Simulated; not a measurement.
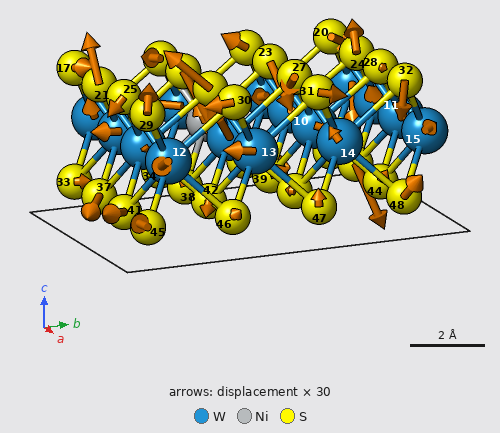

This is a relaxation of a slab of composition W₁₅NiS₃₂. The starting structure is drawn; orange arrows show the displacements, 30 times their true length.

The picture is a ball-and-stick view of the cell of the calculation, outlined in the plane, without the vacuum, seen slightly off an axis.

The calculation used an electronic-structure code, DFT, PBEsol, PAW, plane waves. Settings: plane-wave cutoff 420 eV; k-point mesh 1 × 1 × 1; collinear spin; atoms relaxed in a fixed cell; force threshold 0.03 eV/Å; at most 80 steps.

**What happened in the run?**

Over 3 accepted moves (4 points after the start) the energy falls by 0.566 eV per cell of the calculation. Largest force component: 1.5 eV/Å at the start, 0.0032 eV/Å at the end. 1 step only repeated the SCF at the same geometry. An S atom moves most relative to the layer's centre: 0.077 Å at 28° to the normal (−c side). Largest moves by element: S 0.077 Å, W 0.065 Å, Ni 0.025 Å. The lattice vectors keep their values. Near-neighbour distances that change, for instance: S–W 2.502 → 2.398 Å, Ni–S 2.466 → 2.386 Å, S–W 2.477 → 2.398 Å, W–W 3.113 → 3.188 Å. Among the angles between lasting bonds that change: W–S–Ni 79.1° → 83.2°, S–W–S 137.3° → 134.2°, W–S–W 80.3° → 83.3°. The run took 28 s on 1 × NVIDIA H100 80GB HBM3 with 4 threads of AMD EPYC 7R13 Processor, peak memory 1.9 GiB.
